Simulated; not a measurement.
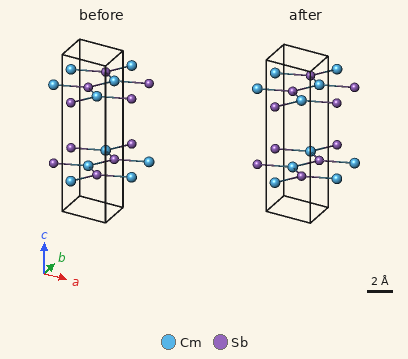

The structure of solid CmSb (built on the hBN type) before (left) and after (right) a relaxation, at one scale.

The picture is a ball-and-stick view of the cell of the calculation, repeated 1 × 2 × 1 with one cell outlined, seen slightly off an axis.

Case: volume 71.248 Å^3/atom.

Computed with an electronic-structure code, DFT PBEsol, scalar-relativistic, plane waves, PAW. Settings: plane-wave cutoff 420 eV; k-point mesh 6 × 6 × 2; occupations gaussian; smearing width 0.05 eV; collinear spin; cell relaxed at fixed volume; force threshold 0.04 eV/Å; at most 40 steps.

**What changed between the two?**

The atoms keep their places relative to the cell (all moves are under 0.005 Å). The drawn cell changes at constant volume: a = b 5.027 → 5.117 Å (+1.8 %), c 13.022 → 12.569 Å (−3.5 %). Among the contacts that change: Cm–Sb 2.902 → 2.954 Å. The space group stays P6_3/mmc (No. 194). After 1 accepted move (2 points after the start) the energy has fallen by 70.4 meV per cell of the calculation. All forces vanish by symmetry, so only the cell relaxes. The pressure goes from 0.98 to −0.17 GPa. The SCF was repeated once at an unchanged geometry on a basis and grid sized afresh for the cell, which shifted the energy by 0.1 meV per cell of the calculation at most. The run may lie on a higher electronic state than the lowest, so the end point isn't shown to be the ground-state structure. The run took of the order of 2.9 core-minutes on a shared host.
